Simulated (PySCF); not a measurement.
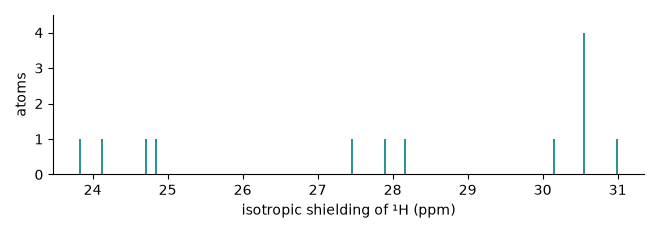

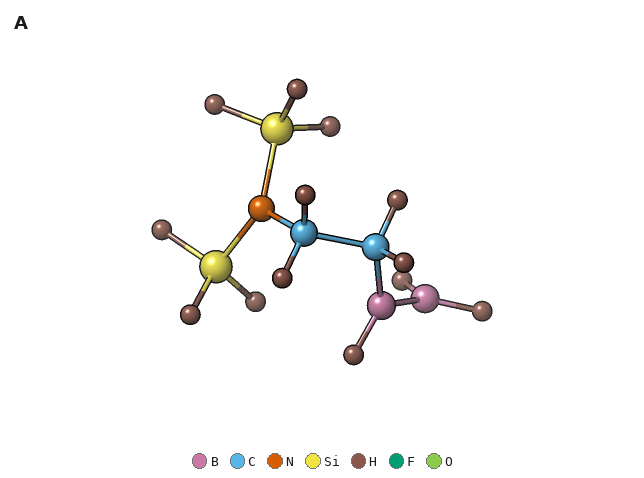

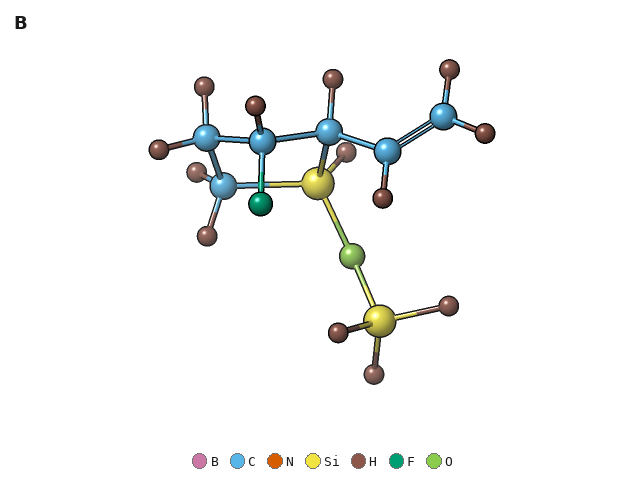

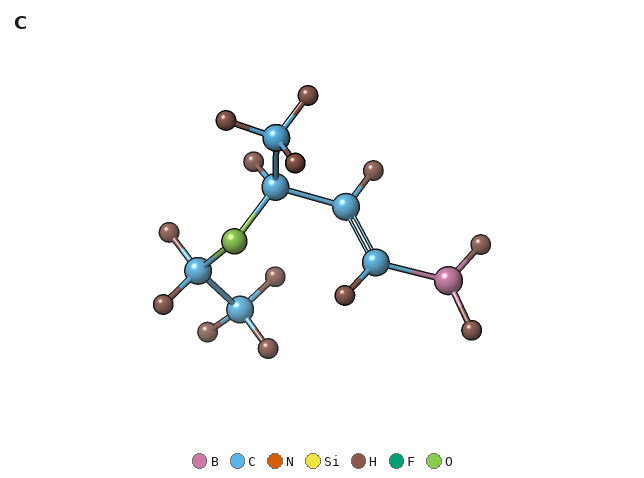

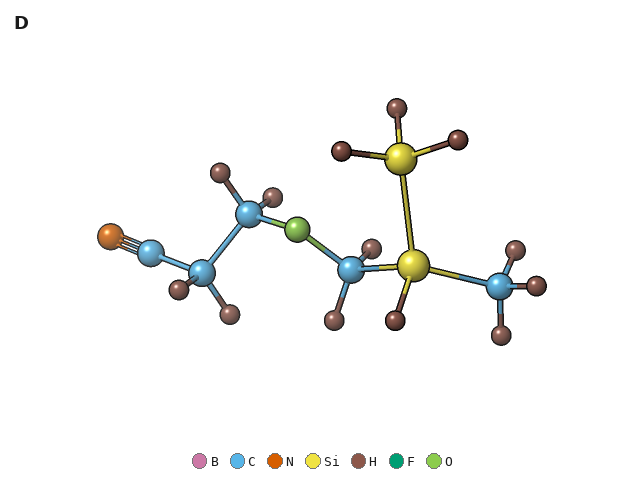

The sticks are computed shieldings of one of the molecules, for one fixed geometry (GFN2-xTB) with near-equal lines merged to their mean. Low shielding means a high chemical shift. Method: GIAO PBE0/pcSseg-1 NMR shielding, non-relativistic, gas phase (PySCF 2.14.0).

**Match the spectrum to a structure.**

C, `B/C=C/[C@H](C)OCC`. Its 13 H atoms give lines at 23.83, 24.12, 24.71, 24.85, 27.46, 27.90, 28.16, 30.15, 30.56 (4 atoms), 30.99 ppm.

The geometry is semi-empirical. Around B, Si such bond lengths and angles can be off by a tenth of an ångström or more and by several degrees, and values that hang on the shape move with them.

Time and hardware: 4 timed runs behind this (PBE0/pcSseg-1 NMR shielding; inputs of 20 to 23 atoms) took 75 s to 2.1 min of wall time each, on one thread of Arm Neoverse N1. The hosts were shared with other jobs, which can slow a run.
